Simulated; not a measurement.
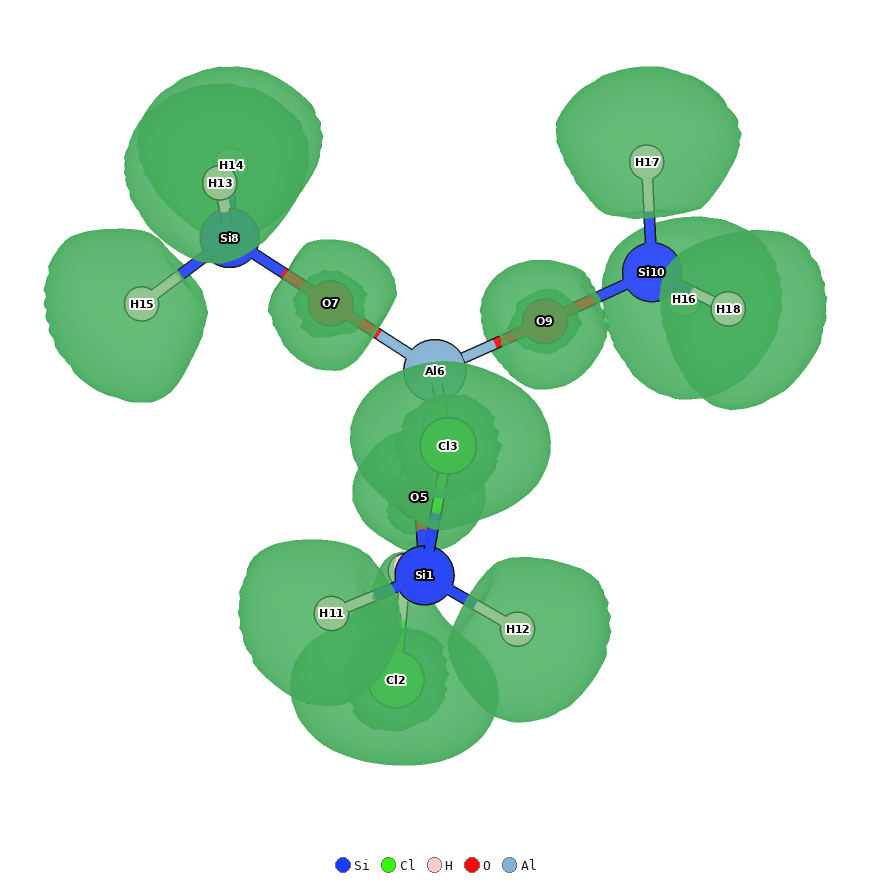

Figure. AlClH8O3Si3···HCl. Isosurface of the electron localisation function at 0.75 (green), seen across its widest extent. Core shells and regions of very low density are left out.

A transition-state structure; geometry: PBE0-D4/def2-TZVP.

All numbers below come from RKS PBE0-D4/def2-TZVPP.

Input

```
crystal:
  periodic: [false, false, false]
  atoms:
    - {symbol: Si, position_ang: [1.015099, -1.519010, 1.978952]}
    - {symbol: Cl, position_ang: [-0.901568, -1.787419, 3.681003]}
    - {symbol: Cl, position_ang: [2.186319, -0.910915, 0.164905]}
    - {symbol: H, position_ang: [-0.993807, -1.027550, 2.423540]}
    - {symbol: O, position_ang: [-0.286866, -0.687609, 1.377895]}
    - {symbol: Al, position_ang: [0.082521, 0.079963, -0.196358]}
    - {symbol: O, position_ang: [0.263760, 1.739323, -0.123055]}
    - {symbol: Si, position_ang: [0.469641, 3.343695, -0.057488]}
    - {symbol: O, position_ang: [-0.629814, -0.669469, -1.508779]}
    - {symbol: Si, position_ang: [-1.275974, -1.391198, -2.806109]}
    - {symbol: H, position_ang: [1.842225, -0.886107, 3.011653]}
    - {symbol: H, position_ang: [1.065645, -2.974947, 1.809152]}
    - {symbol: H, position_ang: [1.702530, 3.734725, -0.792181]}
    - {symbol: H, position_ang: [-0.694109, 4.038285, -0.669733]}
    - {symbol: H, position_ang: [0.598761, 3.786822, 1.357144]}
    - {symbol: H, position_ang: [-2.683158, -1.781797, -2.524314]}
    - {symbol: H, position_ang: [-1.259241, -0.472193, -3.975488]}
    - {symbol: H, position_ang: [-0.501763, -2.614498, -3.150742]}
basis:
  gaussian: {orbitals: def2-TZVPP}
hamiltonian: {xc: pbe0, dispersion: d4}
output: {orbitals: {seedname: orbitals}}
```

Run with:

```sh
dft run in.yaml --threads 4 --pin off --events-out ev --progress --plain --max-ram 66560MiB --backend cuda --devices 0, --max-vram 37GiB
```

Q: Where are the electrons localised?

A: The ELF exceeds this value in eight regions around hydrogen nuclei, one region on Cl in which the atom's valence shell and bonds are merged, two regions on O in which the atom's valence shell and bonds are merged, one region wrapped around O (its valence shell) and one joined region spread over several atoms (Cl, H), in which their bonds and any lone pairs are merged. Profiles from the grid: O5···H4 (1.31 Å): the ELF climbs to about 0.90 towards the hydrogen, whose own shell it is. Si–O (1.62 Å): the ELF peaks at about 0.85 between the atoms (a short, strongly polar bond).

Timing: the PBE0-D4/def2-TZVPP run behind this (18 atoms in its input) needed 4 s on one NVIDIA H100 GPU, with 4 threads of AMD EPYC 7R13. The host and GPU were shared, and the program was a development build.
